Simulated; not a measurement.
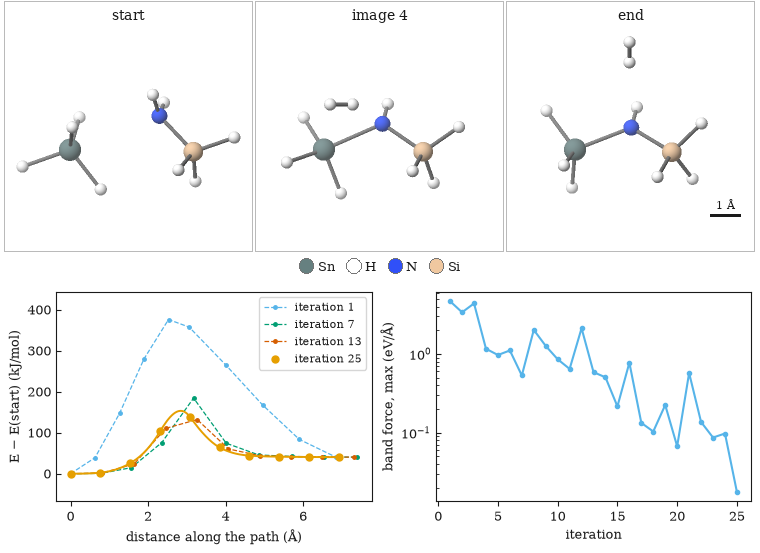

A search for the minimum-energy path of SnSiNH9, made up at the start of SnH$_{4}$ and SiNH5 by the nudged elastic band. Images are numbered from 0 (start) to 9 (end). The plot follows the band through its iterations. A ball-and-stick model, seen at a tilt.

Level of theory: RKS PBE/def2-SVP. Settings: 8 movable images; no climbing image; force threshold 0.03 eV/Å; iteration limit 60; starting path through a guess of the saddle point.

### How did the profile develop, and is the result final?

The run is converged, with reservations. The band converged in 25 iterations. The largest component of the band force went from 4.7 to 0.018 eV/Å. No image climbed, so unless symmetry puts the highest image on the saddle point, the true maximum along this path can be higher. The first iteration put the highest image at 376.1 kJ/mol. The highest point, image 4, lies 138.9 kJ/mol above the start and 98.5 kJ/mol above the end; the end is at +40.4 kJ/mol relative to the start.

Limits of the set-up: the start holds two separate molecules, 3.0 Å apart at their closest, whose relative position is a soft coordinate and is computed without a dispersion correction.

The run took 4.4 min on 2 threads of AMD EPYC 7R43 64-Core Processor (Zen 3), with other jobs on the host, peak memory 0.15 GiB.
